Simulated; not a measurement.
## W: single-point calculation

- system: W (I4₁/amd, 2 atoms in the cell)
- method: DFT, PBE, all-electron PAW with datasets made for the crystal, scalar-relativistic

It belongs to a series of runs on one base structure; here: volume scaled by 1, crystal datasets.

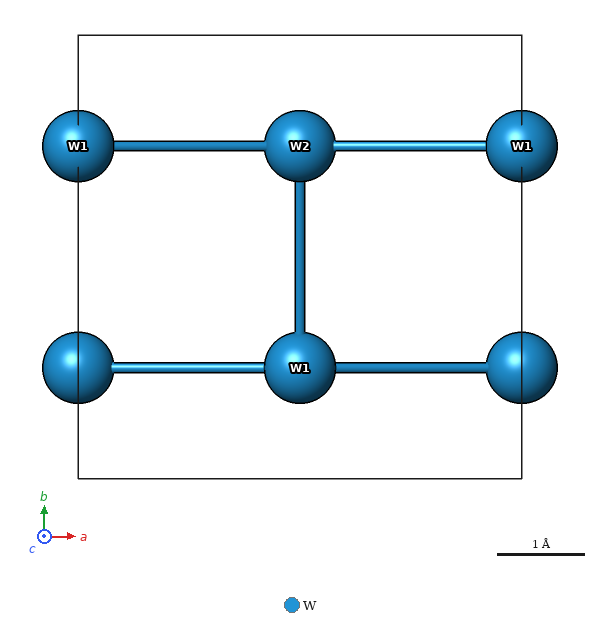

Figure 1. The structure (ball-and-stick view of the cell 2 times as large as that of the calculation, set on its symmetry axes, along the c axis; atoms are numbered from 1 in the order of the input). Near neighbours in the crystal (not all of them lie inside the picture): W has 6 W at 2.65 to 2.69 Å.

## Input file
```yaml
crystal:
  lattice:
    - [-2.5592305546, 2.5592305546, 1.344973075]
    - [2.5592305546, -2.5592305546, 1.344973075]
    - [2.5592305546, 2.5592305546, -1.344973075]
  atoms:
    - { symbol: W, position: [-0.375, -0.125, -0.25] }
    - { symbol: W, position: [0.375, 0.125, 0.25] }
kpoints:
  mp_grid: { grid: [16, 16, 16] }
scf:
  occupations: { method: fermi_dirac, width: 0.05 }
hamiltonian:
  xc: pbe
  pseudopotentials: { kind: all_electron, datasets: crystal }
output:
  forces: true
  stress: true
  eigenvalues: true
```

Run as:
```bash
dft run input.yaml --threads 1 --pin off --max-ram 2048MiB --backend cpu --events-out ev --progress --plain --runs-dir out
```

## Log
```
hamiltonian.pseudopotentials.datasets: crystal makes datasets for this crystal and solves the spheres of its atoms anew in each pass: cutoff 340.0 eV, the density's 1360.0 eV; recipe e06a6422c0b3.33, for an error of 0.50 meV an atom under PBE, 1.0 meV for the cell; an energy difference from a run of another recipe may be off by several times the error for the cell, under r2SCAN by more, where some 0.1 meV an atom stays at smaller errors; W in spheres of 1.323 Å, 6 of its electrons in bands, 22 on its site; only band paths and densities of states list, in semicore columns, the levels of the semicore shells that are solved separately: 4f of W, 5s of W, 5p of W
band count auto-derived: 13 (N_el = 12.0; filled up to band 6; 10 by the electrons, moments and atoms)
Engine: dft, x86_64-unknown-linux-gnu
Pseudopotentials: kind: all_electron
Pseudopotential: W, paw, valence charge 28, recommended cutoff 340 eV (normal), crystal/all_electron/pbe/scalar/gaussian/W, Koelling and Harmon's equation, gaussian nucleus
Functional definition: PBE
  parameter kappa = 0.804
  parameter beta = 0.06672455060314922
  exchange = pbe_x(kappa = kappa, mu = beta*pi^2/3)
  correlation = pbe_c(beta = beta)
Error: memory limit exceeded: the `scf loop` phase needs 2.65 GiB against the run's memory maximum of 2.00 GiB; largest carriers: site augmentations 2.23 GiB, unmodelled-tail allowance 0.28 GiB, ion tables 0.07 GiB, wavefunctions 0.03 GiB, density mixer 0.02 GiB; this run sums exchange and correlation above basis.xc_grid: 1 (its plan line states the level, which a resume's fixed deck keeps): xc box scratch, where this phase holds it, is freed by typing basis.xc_grid: 1 where that is served, the dense box, on which forces and the stress change with where the atoms sit on the grid; above 1 it holds sets of fields, each of the dense FFT grid's size, one where xc_sum_sets_ram_shed is told, and more where that grid is small for the threads, which a lower --threads can ease, or where more sets divide its points along the first axis more evenly among the threads; basis.xc_grid: 2 can take less where it holds more than four sets; beside a kernel that the sum folds it holds no such fields, which stand under nonlocal-correlation fold; on files that bring a core charge a lower level frees more under converged xc re-evaluation or converged xc re-evaluation excess, where this phase holds it, and far more under ion tables or, behind the SCF, source scf tables, which hold that charge on the exchange–correlation grid, the cube of the level in points for each point of the dense grid (where the key is left out runs that use forces, runs that use the stress, dielectric runs by a finite field, finite-displacement phonons, runs of phonons.displacement_patterns under a GGA or a meta-GGA, phonons by method: dfpt, dielectric runs by the response, runs on support functions, runs on PAW files under a meta-GGA or a hybrid on one, runs at kind: all_electron or under a hybrid on a GGA, runs under a text's formulas of a gradient, and runs on PAW files that evaluate rPW86 or Becke's exchange or LYP's correlation can take a finer level, which can go by the root key accuracy; a number is taken as typed; a frozen pass over a finer state takes that state's level too); a lower level also moves a phonon response's frequencies, a U that a linear-response series measures and a field's Born charges, by the response (dielectric, § Limitations, in the input reference) or by a finite field; with basis.ecutrho_ratio left out a phonons.method: dfpt run under a GGA can take a denser grid at level 1, and more memory; under checkpoint.post_process_only, output.atomic_orbital_hamiltonian's pass stands at its saved state's level: that level is lowered only in the run that saves the state, and a lower --threads takes less chiefly on a dense grid that is small for the threads; these 13 bands are the automatic count; the count by the electrons, moments and atoms is 10; an scf.n_extra_bands on which a cell solves 10 bands in all can need less memory (or more, where it leaves more of the atoms' orbitals to be made) and can leave out the levels over it with their charge, which can shift the free energy and, with no warning, what is differenced from one; wavefunction blocks cannot be spilled: a run that solves its atoms' spheres anew in each pass reads every wavefunction block at once
with nothing else changed it takes a maximum of at least 2.65 GiB, with nothing to spare, and 2.92 GiB leaves up to a tenth: --max-ram 2.92GiB where that set the maximum, else more of the term that did, and with no share typed, where 2.92 GiB is over 0.88 of the host's memory or its container's limit, a share of 0.88 or more that holds the maximum too (--max-ram-frac F), where one does; The budget is ten elevenths of this run's memory maximum, which was set by `override`, `--max-ram`. Only more of that lifts it, as far as the next of its terms, where there is one: `probe`, the memory found free on the host or within its container's limit (plus what this process already holds); `hard-limit-fraction`, `--max-ram-frac`'s share of the host's memory or its container's limit, at most the whole. Or run on fewer --threads (every phase holds memory for each worker), or reduce the deck (k-points, bands, cutoff, basis.xc_grid; a resume cannot: its deck is fixed); --dry-run prints the memory plan (there is none under scf.eigensolver.kind: dense, nor of a phonons: deck that is refused for the q-mesh of its integrals; under relax.cell it leaves out what runs after the relaxation; the manual's page Python interface lists what else it leaves out, under The engine at run.memory_plan())
```

## What the run reported

```csv
quantity,value
outcome,refused by the program
space group (tolerance 0.01 Å),I4₁/amd (141)
hardware,"1 thread of Intel Xeon @ 2.90GHz (Ice Lake), 64 GiB of memory available, shared host"
```

The program refused the input: “memory limit exceeded: the `scf loop` phase needs 2.65 GiB against the run's memory maximum of 2.00 GiB; largest carriers: site augmentations 2.23 GiB, unmodelled-tail allowance 0.28 GiB, ion tables 0.07 GiB, wavefunctions 0.03 GiB, density mixer 0.02 GiB …”

Time and hardware: the run behind this (2 atoms in its input) lasted 0.76 s of wall time on one thread of Intel Xeon Platinum 8375C (Ice Lake). The machine was shared, so the time is rough. The program was a development build.
